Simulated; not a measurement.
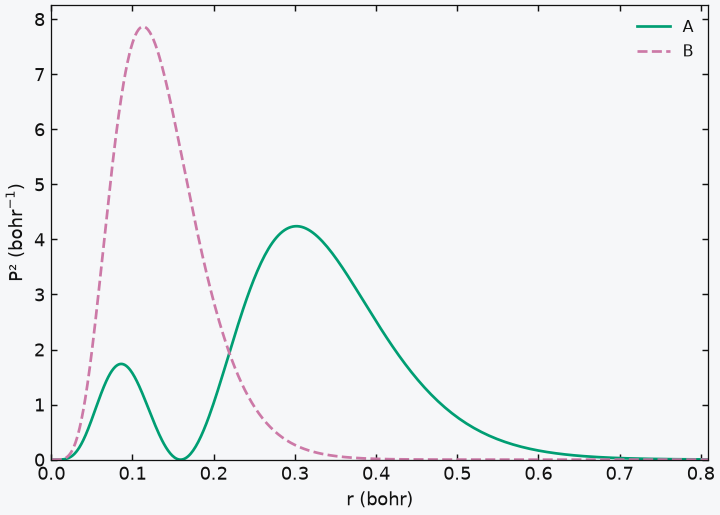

U⁵⁰⁺ (Z = 92, 42 electrons); electrons: [Kr] 4d6. Method: scalar-relativistic Kohn-Sham, BLYP, spin-unpolarised, spherical densities, point nucleus; computed with the in-house radial solver.

The plot shows the radial probability densities P² of 4d and 3d.

> Which curve belongs to which orbital?

A is 4d; B is 3d. 3d: outer maximum at 0.113 bohr, ⟨r⟩ = 0.136 bohr, 0 nodes, eigenvalue −6030 eV; 4d: outer maximum at 0.302 bohr, ⟨r⟩ = 0.311 bohr, 1 node, eigenvalue −2860 eV.

The run behind this took 0.17 s of wall time on one thread (processor not recorded).
